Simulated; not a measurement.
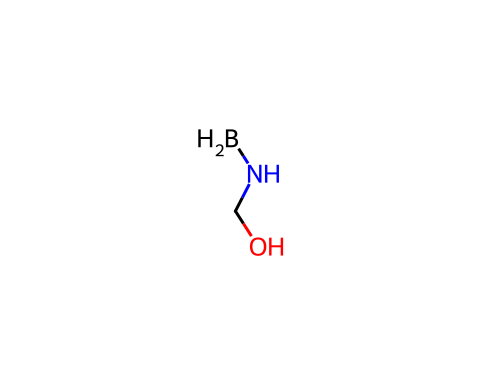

2D structure.

Give its SMILES.

BNCO

Give the formula, hydrogens included.

CH6BNO.

An optimisation with PBE0-D4/def2-TZVP gave a structure of which point group?

C1. Other conformers may differ.

More results for the same structure follow; atom numbers are the same in all pictures, views and colours differ. The computed structure is the end point of a PBE0-D4/def2-TZVP optimisation.

### Geometry

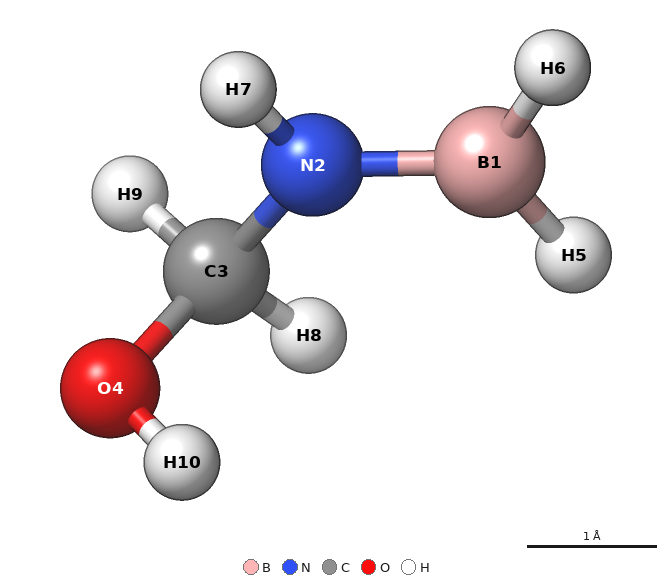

The atoms are numbered.

Which atoms are bonded, and how long are the bonds?

```tsv
bond	length (Å)	order
B1–N2	1.387	single
B1–H5	1.198	single
B1–H6	1.196	single
N2–C3	1.438	single
N2–H7	1.010	single
C3–O4	1.402	single
C3–H8	1.095	single
C3–H9	1.093	single
O4–H10	0.962	single
```

### Electronic properties

Method: RKS BLYP-D4/def2-TZVPP.

Estimate the dispersion correction.

−30.4 kJ/mol.

Give the HOMO energy (Kohn–Sham orbital) at this level.

−6.60 eV.

What is the LUMO energy (Kohn–Sham orbital)?

−0.90 eV.

### Dipole moment

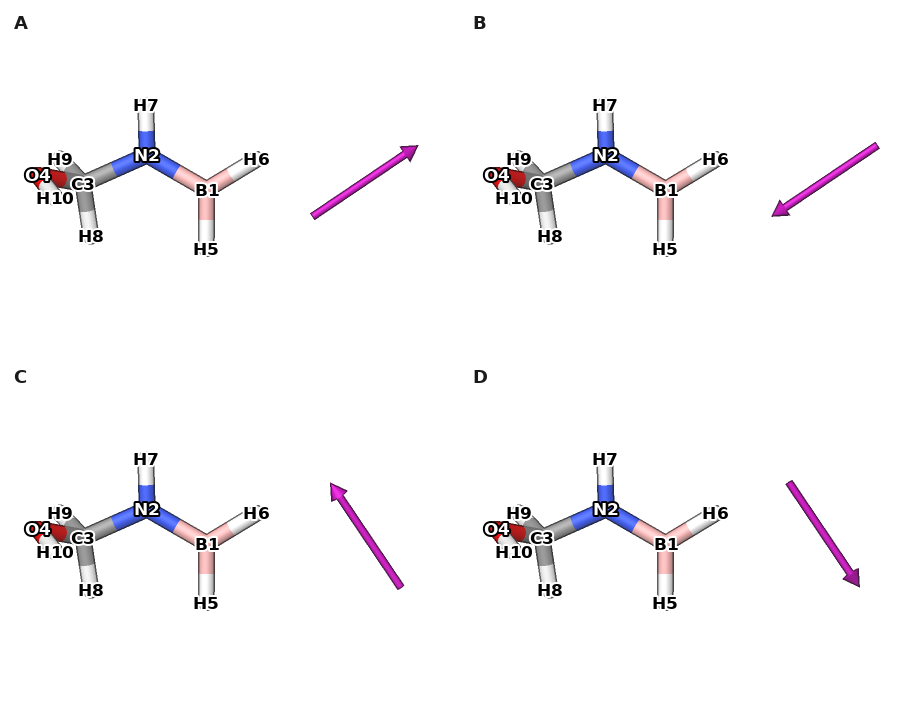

The same molecule four times, each with an arrow. Properties computed with RKS ωB97M-V/def2-TZVPP.

Which arrow points along the dipole moment, from the negative to the positive end?

C. The dipole moment is 0.25 D; it points from the side of H5 to the side of O4, H7 (the outermost atoms at the two ends).

### Vibrations

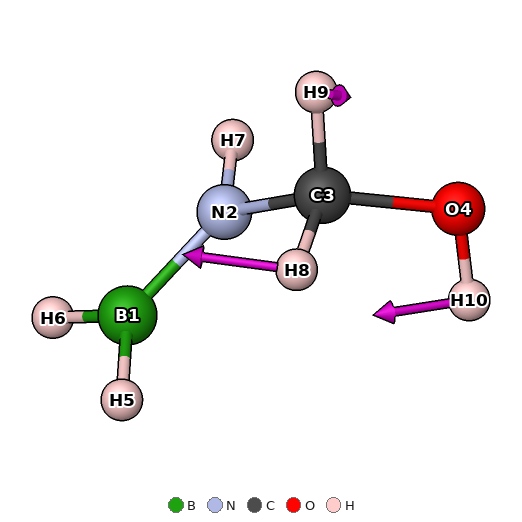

The arrows show one normal mode. Harmonic vibrations computed with RKS PBE0-D4/def2-TZVP at a stationary point of the same level.

Describe the motion.

Mostly angle bending.

At what wavenumber does it lie?

1384 cm⁻¹; it is mode 15 of 24 counted from the lowest.

Wall times with 10 atoms in the input: BLYP-D4/def2-TZVPP single point, 2.4 s; wB97M-V/def2-TZVPP single point, 11 s; PBE0-D4/def2-TZVP relaxation, 27 s; PBE0-D4/def2-TZVP vibrational analysis, 1.9 min. They ran on 2 threads of Arm Neoverse V1. Launch command: `dft run in.yaml --threads 2 --pin off --events-out ev --progress --plain --max-ram 4352MiB`. This isn't a like-for-like benchmark. The hosts were shared, so the times are rough. The program was a development build.
